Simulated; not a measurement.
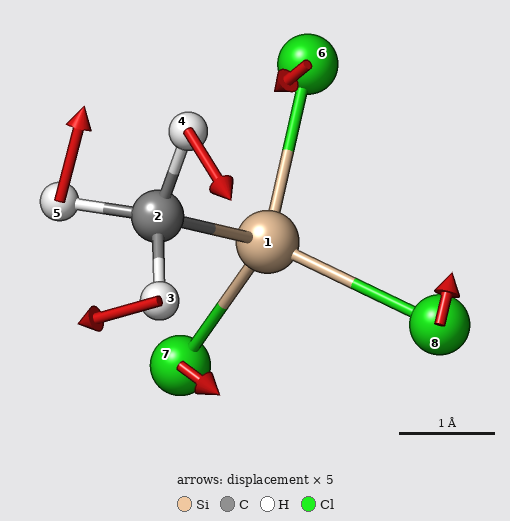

This is a relaxation of CH3Cl3Si. The starting structure is drawn; red arrows show the displacements, 5 times their true length. The two geometries are superimposed by the best rigid fit.

A ball-and-stick model, seen from a free direction.

The run prepares the start of a later molecular dynamics calculation, from a guessed geometry.

Method: RKS B3LYP-D4/STO-3G.

The input:
```yaml
crystal:
  periodic: [false, false, false]
  atoms:
    - { symbol: Si, position_ang: [0.0, 0.0, 0.0] }
    - { symbol: C, position_ang: [0.0, 0.0, 1.87] }
    - { symbol: H, position_ang: [-0.9996, -0.3092, 2.2405] }
    - { symbol: H, position_ang: [0.7676, -0.7111, 2.2405] }
    - { symbol: H, position_ang: [0.232, 1.0203, 2.2405] }
    - { symbol: Cl, position_ang: [2.0086, 0.0, -0.7093] }
    - { symbol: Cl, position_ang: [-1.0032, 1.7381, -0.7093] }
    - { symbol: Cl, position_ang: [-1.0032, -1.7381, -0.7093] }
basis:
  gaussian: { orbitals: STO-3G }
hamiltonian:
  xc: b3lyp
  dispersion: d4
relax:
  f_tol: 0.02
  max_steps: 40
```

Launched with:
```bash
dft run input.yaml --threads 1 --pin off --max-ram 2048MiB --backend cpu --events-out ev --progress --plain --runs-dir out
```

Question: Atoms of which element are displaced furthest, and by how much?

Answer: Hydrogen: up to 0.21 Å, against 0.12 Å for chlorine.

Question: What did the optimiser do to the structure, and how much energy did it gain?

Answer: The energy falls by 0.048 eV in 5 accepted moves (6 points after the start). The largest force component goes from 0.6 to 0.016 eV/Å. The line search rejected the trial step at point 2 of the run, counted from 0. The largest moves after the best rigid fit, 0.21 Å, are those of H3, H4 and H5. By element the largest moves are H 0.21 Å, Cl 0.12 Å, C 0.01 Å, Si 0.01 Å. Some distances before and after: Si1–Cl6 2.130 → 2.102 Å, C2–H3 1.110 → 1.098 Å. Cost: 19 s on 1 thread of Arm Neoverse V2, on a shared host, peak memory 0.12 GiB.

Limits of the set-up: STO-3G is a minimal basis, so the numbers are rough.
